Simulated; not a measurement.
## Molecular dynamics of C2H10SSi2 (part 1 of 2)

C2H10SSi2, computed with RKS r2SCAN/6-31G.

It belongs to a series of runs on one base structure; here: dynamics from the highest image of the converged band. Figures and captions count atoms from 1; the log counts them from 0 in places.

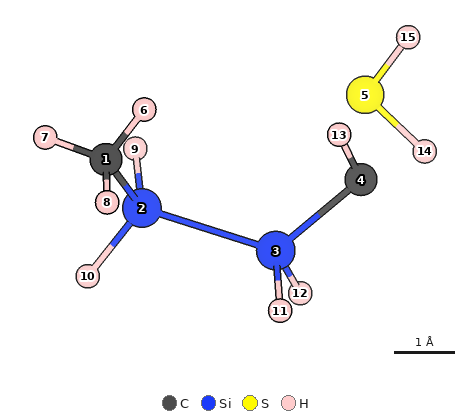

Figure 1. The structure as given in the input (ball-and-stick view, seen at a tilt; atoms are numbered from 1 in the order of the input). Bond lengths as drawn: C–H 1.10 to 1.12 Å, C–Si 1.92 to 1.94 Å, H–S 1.38 to 1.39 Å, H–Si 1.51 to 1.52 Å and Si–Si 2.38 Å.

The input:
```yaml
crystal:
  periodic: [false, false, false]
  atoms:
    - { symbol: C, position_ang: [-2.359772, -0.743586, -0.488592] }
    - { symbol: Si, position_ang: [-0.569273, -1.330685, -0.87316] }
    - { symbol: Si, position_ang: [0.931467, -0.627107, 0.833599] }
    - { symbol: C, position_ang: [1.139527, 1.229419, 1.34562] }
    - { symbol: S, position_ang: [2.069742, 2.147361, -0.584701] }
    - { symbol: H, position_ang: [-2.390105, 0.346484, -0.377168] }
    - { symbol: H, position_ang: [-3.042072, -1.027995, -1.297395] }
    - { symbol: H, position_ang: [-2.718863, -1.194256, 0.443526] }
    - { symbol: H, position_ang: [-0.135631, -0.751862, -2.200593] }
    - { symbol: H, position_ang: [-0.557633, -2.834193, -1.031481] }
    - { symbol: H, position_ang: [0.478585, -1.235999, 2.14582] }
    - { symbol: H, position_ang: [2.308635, -1.181987, 0.546758] }
    - { symbol: H, position_ang: [0.155005, 1.75852, 1.276526] }
    - { symbol: H, position_ang: [2.892491, 1.948585, 0.521867] }
    - { symbol: H, position_ang: [1.776097, 3.446399, -0.231124] }
basis:
  gaussian: { orbitals: "6-31G" }
hamiltonian:
  xc: r2scan
md:
  timestep: 0.5
  n_steps: 101
  ensemble: nve
  temperature: 100.0
  initial_velocities: maxwell_boltzmann
  seed: 9042
```

Launch command:
```bash
dft run input.yaml --threads 2 --pin off --max-ram 3072MiB --backend cpu --events-out ev --progress --plain --runs-dir out
```

The program's output:
```
Engine: dft, x86_64-unknown-linux-gnu
Functional definition: r2SCAN
  parameter k0 = 0.174
  parameter k1 = 0.065
  parameter a1 = 4.9479
  exchange = r2scan_x(k0 = k0, k1 = k1, a1 = a1)
  correlation = r2scan_c
1061 factors; integrals over basis functions are off by at most 2.2e-4 eV
mean field evaluation 1: about -28806.4057 eV, gradient 5.7e1 eV
mean field evaluation 2: about -28755.9921 eV, gradient 1.0e2 eV
mean field evaluation 4: about -28814.1474 eV, gradient 2.0e1 eV
mean field evaluation 8: about -28815.6158 eV, gradient 1.1e-1 eV
mean field evaluation 16: about -28815.6024 eV, gradient 2.3e-5 eV
mean field -28815.60241121 eV, -1058.9538566953 hartree, gradient 2.3e-5 eV, S^2 0.000000; 0 other end points of the search recorded, 0 dependent functions left out
the calculation of the forces begins
reference -28815.60242315 eV, -1058.9538571339 hartree; 33, 33 occupied and 44, 44 virtual orbitals, 1061 factors
md step     0: t =     0.00 fs  T =   100.0 K  F+E_penalty+E_count = -28815.60241121 eV  E_kin = 0.168038 eV  conserved = -28815.43437322 eV  (27 SCF iters)
these checks for a lower state are left out or cut short: starts, cluster_reference, orbital_swaps, neighbouring_geometries, increment
1061 factors; integrals over basis functions are off by at most 2.2e-4 eV
mean field -28815.59981427 eV, -1058.9537612595 hartree, gradient 6.5e-6 eV, S^2 0.000000; 0 other end points of the search recorded, 0 dependent functions left out
the calculation of the forces begins
reference -28815.59982621 eV, -1058.9537616982 hartree; 33, 33 occupied and 44, 44 virtual orbitals, 1061 factors
md step     1: t =     0.50 fs  T =    98.5 K  F+E_penalty+E_count = -28815.59981427 eV  E_kin = 0.165480 eV  conserved = -28815.43433412 eV  (29 SCF iters)
[... from here on the SCF iterations and repeated set-up lines of each step are left out, up to the last step ...]
md step     2: t =     1.00 fs  T =    94.2 K  F+E_penalty+E_count = -28815.59256092 eV  E_kin = 0.158337 eV  conserved = -28815.43422368 eV  (29 SCF iters)
md step     3: t =     1.50 fs  T =    88.3 K  F+E_penalty+E_count = -28815.58237715 eV  E_kin = 0.148303 eV  conserved = -28815.43407442 eV  (29 SCF iters)
md step     4: t =     2.00 fs  T =    81.9 K  F+E_penalty+E_count = -28815.57158669 eV  E_kin = 0.137652 eV  conserved = -28815.43393513 eV  (23 SCF iters)
md step     5: t =     2.50 fs  T =    76.5 K  F+E_penalty+E_count = -28815.56235136 eV  E_kin = 0.128498 eV  conserved = -28815.43385314 eV  (23 SCF iters)
md step     6: t =     3.00 fs  T =    72.7 K  F+E_penalty+E_count = -28815.55594493 eV  E_kin = 0.122092 eV  conserved = -28815.43385324 eV  (23 SCF iters)
md step     7: t =     3.50 fs  T =    70.5 K  F+E_penalty+E_count = -28815.55237411 eV  E_kin = 0.118447 eV  conserved = -28815.43392671 eV  (23 SCF iters)
md step     8: t =     4.00 fs  T =    69.3 K  F+E_penalty+E_count = -28815.55050945 eV  E_kin = 0.116473 eV  conserved = -28815.43403664 eV  (22 SCF iters)
md step     9: t =     4.50 fs  T =    68.1 K  F+E_penalty+E_count = -28815.54864669 eV  E_kin = 0.114510 eV  conserved = -28815.43413626 eV  (23 SCF iters)
md step    10: t =     5.00 fs  T =    66.1 K  F+E_penalty+E_count = -28815.54522748 eV  E_kin = 0.111039 eV  conserved = -28815.43418847 eV  (23 SCF iters)
md step    11: t =     5.50 fs  T =    62.6 K  F+E_penalty+E_count = -28815.53941907 eV  E_kin = 0.105241 eV  conserved = -28815.43417788 eV  (23 SCF iters)
md step    12: t =     6.00 fs  T =    57.9 K  F+E_penalty+E_count = -28815.53136461 eV  E_kin = 0.097253 eV  conserved = -28815.43411195 eV  (23 SCF iters)
md step    13: t =     6.50 fs  T =    52.4 K  F+E_penalty+E_count = -28815.52207937 eV  E_kin = 0.088065 eV  conserved = -28815.43401406 eV  (23 SCF iters)
md step    14: t =     7.00 fs  T =    47.1 K  F+E_penalty+E_count = -28815.51309196 eV  E_kin = 0.079178 eV  conserved = -28815.43391388 eV  (23 SCF iters)
md step    15: t =     7.50 fs  T =    42.9 K  F+E_penalty+E_count = -28815.50597782 eV  E_kin = 0.072139 eV  conserved = -28815.43383886 eV  (22 SCF iters)
md step    16: t =     8.00 fs  T =    40.5 K  F+E_penalty+E_count = -28815.50192151 eV  E_kin = 0.068113 eV  conserved = -28815.43380828 eV  (21 SCF iters)
md step    17: t =     8.50 fs  T =    40.2 K  F+E_penalty+E_count = -28815.50140651 eV  E_kin = 0.067576 eV  conserved = -28815.43383047 eV  (22 SCF iters)
md step    18: t =     9.00 fs  T =    41.8 K  F+E_penalty+E_count = -28815.50408777 eV  E_kin = 0.070188 eV  conserved = -28815.43389962 eV  (22 SCF iters)
md step    19: t =     9.50 fs  T =    44.6 K  F+E_penalty+E_count = -28815.50887724 eV  E_kin = 0.074879 eV  conserved = -28815.43399852 eV  (23 SCF iters)
md step    20: t =    10.00 fs  T =    47.7 K  F+E_penalty+E_count = -28815.51422565 eV  E_kin = 0.080126 eV  conserved = -28815.43410012 eV  (23 SCF iters)
md step    21: t =    10.50 fs  T =    50.2 K  F+E_penalty+E_count = -28815.51855596 eV  E_kin = 0.084383 eV  conserved = -28815.43417310 eV  (29 SCF iters)
md step    22: t =    11.00 fs  T =    51.5 K  F+E_penalty+E_count = -28815.52075047 eV  E_kin = 0.086558 eV  conserved = -28815.43419198 eV  (28 SCF iters)
md step    23: t =    11.50 fs  T =    51.4 K  F+E_penalty+E_count = -28815.52054348 eV  E_kin = 0.086397 eV  conserved = -28815.43414696 eV  (29 SCF iters)
md step    24: t =    12.00 fs  T =    50.4 K  F+E_penalty+E_count = -28815.51866235 eV  E_kin = 0.084611 eV  conserved = -28815.43405146 eV  (23 SCF iters)
md step    25: t =    12.50 fs  T =    49.2 K  F+E_penalty+E_count = -28815.51660990 eV  E_kin = 0.082670 eV  conserved = -28815.43394037 eV  (23 SCF iters)
md step    26: t =    13.00 fs  T =    49.0 K  F+E_penalty+E_count = -28815.51611680 eV  E_kin = 0.082258 eV  conserved = -28815.43385832 eV  (23 SCF iters)
md step    27: t =    13.50 fs  T =    50.4 K  F+E_penalty+E_count = -28815.51845418 eV  E_kin = 0.084614 eV  conserved = -28815.43384029 eV  (22 SCF iters)
md step    28: t =    14.00 fs  T =    53.6 K  F+E_penalty+E_count = -28815.52390105 eV  E_kin = 0.090006 eV  conserved = -28815.43389475 eV  (23 SCF iters)
md step    29: t =    14.50 fs  T =    58.1 K  F+E_penalty+E_count = -28815.53161443 eV  E_kin = 0.097614 eV  conserved = -28815.43400000 eV  (23 SCF iters)
md step    30: t =    15.00 fs  T =    63.0 K  F+E_penalty+E_count = -28815.53995958 eV  E_kin = 0.105844 eV  conserved = -28815.43411523 eV  (23 SCF iters)
md step    31: t =    15.50 fs  T =    67.2 K  F+E_penalty+E_count = -28815.54713718 eV  E_kin = 0.112938 eV  conserved = -28815.43419912 eV  (29 SCF iters)
md step    32: t =    16.00 fs  T =    70.0 K  F+E_penalty+E_count = -28815.55182563 eV  E_kin = 0.117600 eV  conserved = -28815.43422583 eV  (29 SCF iters)
md step    33: t =    16.50 fs  T =    71.1 K  F+E_penalty+E_count = -28815.55359099 eV  E_kin = 0.119400 eV  conserved = -28815.43419145 eV  (29 SCF iters)
md step    34: t =    17.00 fs  T =    70.7 K  F+E_penalty+E_count = -28815.55295590 eV  E_kin = 0.118844 eV  conserved = -28815.43411190 eV  (29 SCF iters)
md step    35: t =    17.50 fs  T =    69.7 K  F+E_penalty+E_count = -28815.55116112 eV  E_kin = 0.117147 eV  conserved = -28815.43401430 eV  (29 SCF iters)
md step    36: t =    18.00 fs  T =    68.9 K  F+E_penalty+E_count = -28815.54974575 eV  E_kin = 0.115818 eV  conserved = -28815.43392747 eV  (23 SCF iters)
md step    37: t =    18.50 fs  T =    69.2 K  F+E_penalty+E_count = -28815.55009045 eV  E_kin = 0.116216 eV  conserved = -28815.43387491 eV  (23 SCF iters)
md step    38: t =    19.00 fs  T =    70.9 K  F+E_penalty+E_count = -28815.55303975 eV  E_kin = 0.119169 eV  conserved = -28815.43387034 eV  (23 SCF iters)
md step    39: t =    19.50 fs  T =    74.2 K  F+E_penalty+E_count = -28815.55867911 eV  E_kin = 0.124764 eV  conserved = -28815.43391533 eV  (23 SCF iters)
md step    40: t =    20.00 fs  T =    78.7 K  F+E_penalty+E_count = -28815.56630510 eV  E_kin = 0.132305 eV  conserved = -28815.43400015 eV  (23 SCF iters)
md step    41: t =    20.50 fs  T =    83.6 K  F+E_penalty+E_count = -28815.57458953 eV  E_kin = 0.140486 eV  conserved = -28815.43410340 eV  (28 SCF iters)
md step    42: t =    21.00 fs  T =    87.9 K  F+E_penalty+E_count = -28815.58191745 eV  E_kin = 0.147720 eV  conserved = -28815.43419732 eV  (28 SCF iters)
md step    43: t =    21.50 fs  T =    90.8 K  F+E_penalty+E_count = -28815.58682992 eV  E_kin = 0.152577 eV  conserved = -28815.43425340 eV  (28 SCF iters)
md step    44: t =    22.00 fs  T =    91.8 K  F+E_penalty+E_count = -28815.58846833 eV  E_kin = 0.154217 eV  conserved = -28815.43425167 eV  (28 SCF iters)
md step    45: t =    22.50 fs  T =    90.9 K  F+E_penalty+E_count = -28815.58688009 eV  E_kin = 0.152691 eV  conserved = -28815.43418927 eV  (28 SCF iters)
md step    46: t =    23.00 fs  T =    88.7 K  F+E_penalty+E_count = -28815.58305497 eV  E_kin = 0.148971 eV  conserved = -28815.43408440 eV  (28 SCF iters)
md step    47: t =    23.50 fs  T =    86.1 K  F+E_penalty+E_count = -28815.57863551 eV  E_kin = 0.144663 eV  conserved = -28815.43397224 eV  (28 SCF iters)
md step    48: t =    24.00 fs  T =    84.2 K  F+E_penalty+E_count = -28815.57537210 eV  E_kin = 0.141480 eV  conserved = -28815.43389171 eV  (28 SCF iters)
md step    49: t =    24.50 fs  T =    83.7 K  F+E_penalty+E_count = -28815.57452462 eV  E_kin = 0.140656 eV  conserved = -28815.43386856 eV  (28 SCF iters)
md step    50: t =    25.00 fs  T =    84.8 K  F+E_penalty+E_count = -28815.57646167 eV  E_kin = 0.142556 eV  conserved = -28815.43390532 eV  (28 SCF iters)
md step    51: t =    25.50 fs  T =    87.3 K  F+E_penalty+E_count = -28815.58062033 eV  E_kin = 0.146639 eV  conserved = -28815.43398103 eV  (28 SCF iters)
md step    52: t =    26.00 fs  T =    90.3 K  F+E_penalty+E_count = -28815.58582301 eV  E_kin = 0.151760 eV  conserved = -28815.43406270 eV  (28 SCF iters)
md step    53: t =    26.50 fs  T =    93.2 K  F+E_penalty+E_count = -28815.59078560 eV  E_kin = 0.156666 eV  conserved = -28815.43411954 eV  (28 SCF iters)
md step    54: t =    27.00 fs  T =    95.5 K  F+E_penalty+E_count = -28815.59459786 eV  E_kin = 0.160464 eV  conserved = -28815.43413365 eV  (28 SCF iters)
md step    55: t =    27.50 fs  T =    96.9 K  F+E_penalty+E_count = -28815.59700956 eV  E_kin = 0.162906 eV  conserved = -28815.43410351 eV  (28 SCF iters)
md step    56: t =    28.00 fs  T =    97.8 K  F+E_penalty+E_count = -28815.59846363 eV  E_kin = 0.164422 eV  conserved = -28815.43404180 eV  (28 SCF iters)
md step    57: t =    28.50 fs  T =    98.8 K  F+E_penalty+E_count = -28815.59990945 eV  E_kin = 0.165941 eV  conserved = -28815.43396830 eV  (28 SCF iters)
md step    58: t =    29.00 fs  T =   100.3 K  F+E_penalty+E_count = -28815.60248792 eV  E_kin = 0.168582 eV  conserved = -28815.43390549 eV  (28 SCF iters)
md step    59: t =    29.50 fs  T =   103.1 K  F+E_penalty+E_count = -28815.60717955 eV  E_kin = 0.173307 eV  conserved = -28815.43387229 eV  (28 SCF iters)
md step    60: t =    30.00 fs  T =   107.5 K  F+E_penalty+E_count = -28815.61450546 eV  E_kin = 0.180625 eV  conserved = -28815.43388018 eV  (28 SCF iters)
md step    61: t =    30.50 fs  T =   113.3 K  F+E_penalty+E_count = -28815.62434589 eV  E_kin = 0.190415 eV  conserved = -28815.43393061 eV  (28 SCF iters)
md step    62: t =    31.00 fs  T =   120.2 K  F+E_penalty+E_count = -28815.63591927 eV  E_kin = 0.201905 eV  conserved = -28815.43401408 eV  (28 SCF iters)
md step    63: t =    31.50 fs  T =   127.2 K  F+E_penalty+E_count = -28815.64793587 eV  E_kin = 0.213824 eV  conserved = -28815.43411149 eV  (28 SCF iters)
md step    64: t =    32.00 fs  T =   133.7 K  F+E_penalty+E_count = -28815.65890391 eV  E_kin = 0.224706 eV  conserved = -28815.43419758 eV  (28 SCF iters)
md step    65: t =    32.50 fs  T =   138.8 K  F+E_penalty+E_count = -28815.66752397 eV  E_kin = 0.233276 eV  conserved = -28815.43424759 eV  (28 SCF iters)
md step    66: t =    33.00 fs  T =   142.1 K  F+E_penalty+E_count = -28815.67306539 eV  E_kin = 0.238818 eV  conserved = -28815.43424731 eV  (28 SCF iters)
md step    67: t =    33.50 fs  T =   143.7 K  F+E_penalty+E_count = -28815.67558993 eV  E_kin = 0.241393 eV  conserved = -28815.43419719 eV  (28 SCF iters)
md step    68: t =    34.00 fs  T =   143.9 K  F+E_penalty+E_count = -28815.67592965 eV  E_kin = 0.241813 eV  conserved = -28815.43411638 eV  (28 SCF iters)
md step    69: t =    34.50 fs  T =   143.6 K  F+E_penalty+E_count = -28815.67538773 eV  E_kin = 0.241353 eV  conserved = -28815.43403515 eV  (28 SCF iters)
md step    70: t =    35.00 fs  T =   143.6 K  F+E_penalty+E_count = -28815.67526429 eV  E_kin = 0.241281 eV  conserved = -28815.43398354 eV  (28 SCF iters)
md step    71: t =    35.50 fs  T =   144.3 K  F+E_penalty+E_count = -28815.67639213 eV  E_kin = 0.242414 eV  conserved = -28815.43397850 eV  (28 SCF iters)
md step    72: t =    36.00 fs  T =   145.7 K  F+E_penalty+E_count = -28815.67887470 eV  E_kin = 0.244857 eV  conserved = -28815.43401737 eV  (28 SCF iters)
md step    73: t =    36.50 fs  T =   147.6 K  F+E_penalty+E_count = -28815.68212065 eV  E_kin = 0.248039 eV  conserved = -28815.43408156 eV  (27 SCF iters)
md step    74: t =    37.00 fs  T =   149.4 K  F+E_penalty+E_count = -28815.68512671 eV  E_kin = 0.250980 eV  conserved = -28815.43414641 eV  (28 SCF iters)
md step    75: t =    37.50 fs  T =   150.4 K  F+E_penalty+E_count = -28815.68686169 eV  E_kin = 0.252671 eV  conserved = -28815.43419103 eV  (28 SCF iters)
md step    76: t =    38.00 fs  T =   150.2 K  F+E_penalty+E_count = -28815.68659640 eV  E_kin = 0.252392 eV  conserved = -28815.43420457 eV  (28 SCF iters)
md step    77: t =    38.50 fs  T =   148.7 K  F+E_penalty+E_count = -28815.68408324 eV  E_kin = 0.249897 eV  conserved = -28815.43418646 eV  (28 SCF iters)
md step    78: t =    39.00 fs  T =   146.1 K  F+E_penalty+E_count = -28815.67956927 eV  E_kin = 0.245425 eV  conserved = -28815.43414390 eV  (28 SCF iters)
md step    79: t =    39.50 fs  T =   142.6 K  F+E_penalty+E_count = -28815.67367918 eV  E_kin = 0.239588 eV  conserved = -28815.43409097 eV  (28 SCF iters)
md step    80: t =    40.00 fs  T =   138.8 K  F+E_penalty+E_count = -28815.66721292 eV  E_kin = 0.233172 eV  conserved = -28815.43404115 eV  (28 SCF iters)
md step    81: t =    40.50 fs  T =   135.0 K  F+E_penalty+E_count = -28815.66092577 eV  E_kin = 0.226919 eV  conserved = -28815.43400664 eV  (28 SCF iters)
md step    82: t =    41.00 fs  T =   131.7 K  F+E_penalty+E_count = -28815.65533158 eV  E_kin = 0.221336 eV  conserved = -28815.43399569 eV  (28 SCF iters)
md step    83: t =    41.50 fs  T =   128.9 K  F+E_penalty+E_count = -28815.65057499 eV  E_kin = 0.216565 eV  conserved = -28815.43401031 eV  (28 SCF iters)
md step    84: t =    42.00 fs  T =   126.4 K  F+E_penalty+E_count = -28815.64640712 eV  E_kin = 0.212363 eV  conserved = -28815.43404408 eV  (28 SCF iters)
md step    85: t =    42.50 fs  T =   123.9 K  F+E_penalty+E_count = -28815.64228478 eV  E_kin = 0.208200 eV  conserved = -28815.43408462 eV  (27 SCF iters)
md step    86: t =    43.00 fs  T =   121.1 K  F+E_penalty+E_count = -28815.63757305 eV  E_kin = 0.203458 eV  conserved = -28815.43411502 eV  (28 SCF iters)
md step    87: t =    43.50 fs  T =   117.6 K  F+E_penalty+E_count = -28815.63180500 eV  E_kin = 0.197684 eV  conserved = -28815.43412084 eV  (28 SCF iters)
md step    88: t =    44.00 fs  T =   113.6 K  F+E_penalty+E_count = -28815.62490533 eV  E_kin = 0.190810 eV  conserved = -28815.43409569 eV  (28 SCF iters)
md step    89: t =    44.50 fs  T =   109.0 K  F+E_penalty+E_count = -28815.61728381 eV  E_kin = 0.183238 eV  conserved = -28815.43404567 eV  (28 SCF iters)
md step    90: t =    45.00 fs  T =   104.6 K  F+E_penalty+E_count = -28815.60973567 eV  E_kin = 0.175747 eV  conserved = -28815.43398820 eV  (28 SCF iters)
md step    91: t =    45.50 fs  T =   100.7 K  F+E_penalty+E_count = -28815.60316941 eV  E_kin = 0.169225 eV  conserved = -28815.43394478 eV  (23 SCF iters)
md step    92: t =    46.00 fs  T =    97.8 K  F+E_penalty+E_count = -28815.59827432 eV  E_kin = 0.164343 eV  conserved = -28815.43393103 eV  (23 SCF iters)
md step    93: t =    46.50 fs  T =    96.0 K  F+E_penalty+E_count = -28815.59528185 eV  E_kin = 0.161333 eV  conserved = -28815.43394897 eV  (23 SCF iters)
md step    94: t =    47.00 fs  T =    95.2 K  F+E_penalty+E_count = -28815.59393298 eV  E_kin = 0.159946 eV  conserved = -28815.43398658 eV  (24 SCF iters)
md step    95: t =    47.50 fs  T =    95.0 K  F+E_penalty+E_count = -28815.59365484 eV  E_kin = 0.159629 eV  conserved = -28815.43402557 eV  (24 SCF iters)
md step    96: t =    48.00 fs  T =    95.1 K  F+E_penalty+E_count = -28815.59384184 eV  E_kin = 0.159792 eV  conserved = -28815.43404953 eV  (24 SCF iters)
md step    97: t =    48.50 fs  T =    95.3 K  F+E_penalty+E_count = -28815.59411000 eV  E_kin = 0.160060 eV  conserved = -28815.43405044 eV  (24 SCF iters)
md step    98: t =    49.00 fs  T =    95.5 K  F+E_penalty+E_count = -28815.59442934 eV  E_kin = 0.160400 eV  conserved = -28815.43402919 eV  (24 SCF iters)
md step    99: t =    49.50 fs  T =    95.9 K  F+E_penalty+E_count = -28815.59511722 eV  E_kin = 0.161124 eV  conserved = -28815.43399307 eV  (24 SCF iters)
md step   100: t =    50.00 fs  T =    96.9 K  F+E_penalty+E_count = -28815.59672704 eV  E_kin = 0.162774 eV  conserved = -28815.43395287 eV  (23 SCF iters)
these checks for a lower state are left out or cut short: starts, cluster_reference, orbital_swaps, neighbouring_geometries, increment
1061 factors; integrals over basis functions are off by at most 2.1e-4 eV
mean field -28815.59988177 eV, -1058.9537637398 hartree, gradient 2.4e-5 eV, S^2 0.000000; 0 other end points of the search recorded, 0 dependent functions left out
the calculation of the forces begins
reference -28815.59989386 eV, -1058.9537641842 hartree; 33, 33 occupied and 44, 44 virtual orbitals, 1061 factors
1061 factors; integrals over basis functions are off by at most 2.1e-4 eV
mean field evaluation 768: about -28815.5999 eV, gradient 2.9e-2 eV
mean field -28815.59988177 eV, -1058.9537637398 hartree, gradient 2.4e-5 eV, S^2 0.000000; 1 other end points of the search recorded, 0 dependent functions left out
the calculation of the forces begins
reference -28815.59989386 eV, -1058.9537641842 hartree; 33, 33 occupied and 44, 44 virtual orbitals, 1061 factors
md step   101: t =    50.50 fs  T =    98.8 K  F+E_penalty+E_count = -28815.59988177 eV  E_kin = 0.165962 eV  conserved = -28815.43391972 eV  (27 SCF iters)
```

The r2SCAN/6-31G dynamics run behind this (15 atoms in its input) needed 6.7 min of wall time on 2 threads of Intel Xeon Platinum 8488C (Sapphire Rapids), with a peak memory of 0.21 GiB. The host was shared, so the time is rough. The program was a development build.
